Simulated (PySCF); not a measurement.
Input

```
{"job": {"kind": "nmr", "xc": "PBE0", "basis": "pcSseg-2"}, "charge": 0, "multiplicity": 1}
F     -0.950938     1.167502     0.739996
C     -1.331634     0.365220    -0.245122
F     -2.418624     0.877270    -0.816094
F     -1.650119    -0.806597     0.288623
S     -0.095981     0.229385    -1.573362
C      1.335270    -0.349564    -0.610964
F      1.772598     0.546012     0.263616
F      1.096587    -1.475053     0.049142
F      2.299148    -0.572920    -1.500264
```

Command:

```sh
OMP_NUM_THREADS=2 python probes_run.py task.json out
```

Geometry: PBE0-D3(BJ)/def2-TZVP.

These are results of PBE0/pcSseg-2, SCF density, gas phase, non-relativistic (PySCF), not measurements.

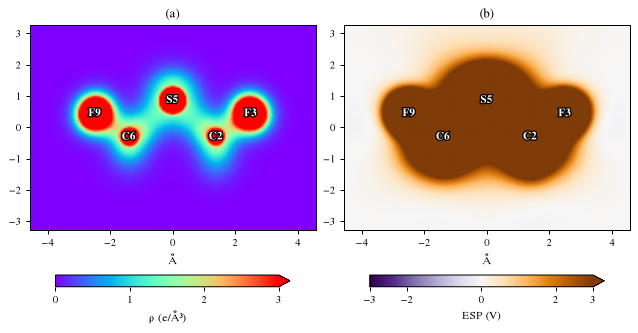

C₂F₆S (SMILES FC(F)(F)SC(F)(F)F). (a) total electron density; (b) molecular electrostatic potential on the plane of atoms S5, C6 and F9.

### What do the fields say about this system?

The section cuts through C, F and S sites. C–F (1.33 Å): ρ is about 2.5 e/Å³ halfway. C–S (1.82 Å): ρ is about 1.3 e/Å³ halfway. The potential has no marked negative region in this plane.

The PBE0/pcSseg-2 NMR shielding run behind this (9 atoms in its input) needed 1.7 min (wall time) on 2 threads of Intel Xeon at 2.5 GHz, with a peak memory of 2.3 GiB. The host was shared, so the time is rough.
